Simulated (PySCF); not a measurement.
C2H7ClSi2

| atom | x (Å) | y (Å) | z (Å) |
| --- | --- | --- | --- |
| Cl | 1.5994 | -2.4056 | 0.3024 |
| C | 0.8664 | -0.9226 | -0.3498 |
| Si | 0.9161 | 0.7119 | 0.6433 |
| C | -0.8188 | 1.1281 | -0.0207 |
| Si | -1.0346 | -0.7212 | -0.4145 |
| H | 1.2855 | -0.7456 | -1.3556 |
| H | 0.8932 | 0.4407 | 2.1100 |
| H | 2.0257 | 1.6587 | 0.3161 |
| H | -0.7736 | 1.7414 | -0.9356 |
| H | -1.5327 | 1.5887 | 0.6766 |
| H | -1.7036 | -1.0838 | -1.7012 |
| H | -1.6772 | -1.4535 | 0.7152 |

Geometry: PBE0-D3(BJ)/def2-SVP.

All numbers below come from PBE0/pcSseg-1, SCF density, gas phase, non-relativistic in PySCF.

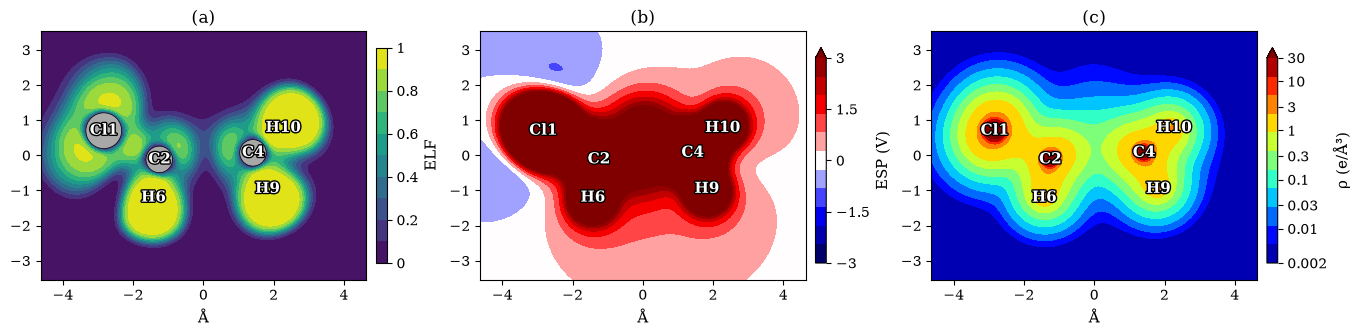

Figure 1. (a) electron localisation function; (b) electrostatic potential; (c) total electron density on the plane of atoms Cl1, C2 and H6. Grey discs cover the atomic cores in the ELF map.

Q: Interpret the plot.

A: The section cuts through Cl, C and H sites.
C–Cl (1.78 Å): ρ is about 1.3 e/Å³ halfway; the ELF peaks at about 0.90 between the atoms; a shared electron pair.
C–H (1.10 Å): ρ is about 1.9 e/Å³ halfway; the ELF climbs to about 1 towards the hydrogen, as it does in any bond to H; a covalent bond by its length.
The ELF also peaks beside Cl1, away from the bonds: lone-pair regions.
In this plane, outside the dense part of the molecule, the potential is most negative (−0.8 V) near Cl1.

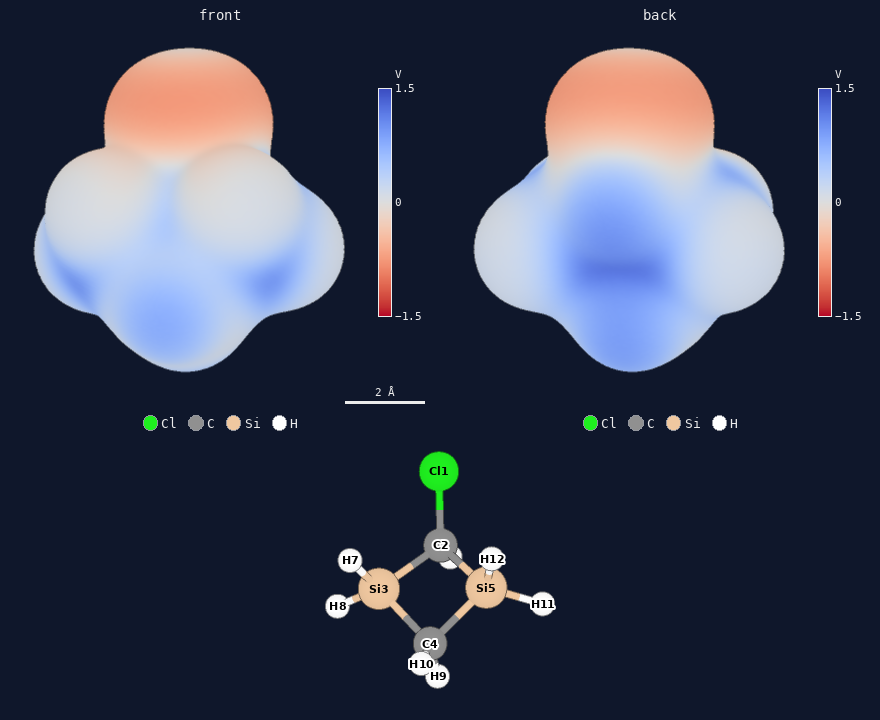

Figure 2. The electrostatic potential painted on the density surface at 0.001 e/bohr³, seen from the front and from behind; the colour scale runs from red (negative) to blue (positive). The bare structure is drawn below in the same view.

Q: Where is the surface potential most negative and most positive?

A: The most negative region (about −0.7 V) lies over Cl1, the most positive (about +1.1 V) over Si3, Si5 and H6.

Q: How polar is the molecule by this calculation?

A: Its dipole moment is 2.48 D.

The PBE0/pcSseg-1 NMR shielding run behind this (12 atoms in its input) took 17 s of wall time on one thread of Arm Neoverse V1, with a peak memory of 0.77 GiB. The host was shared with other jobs.
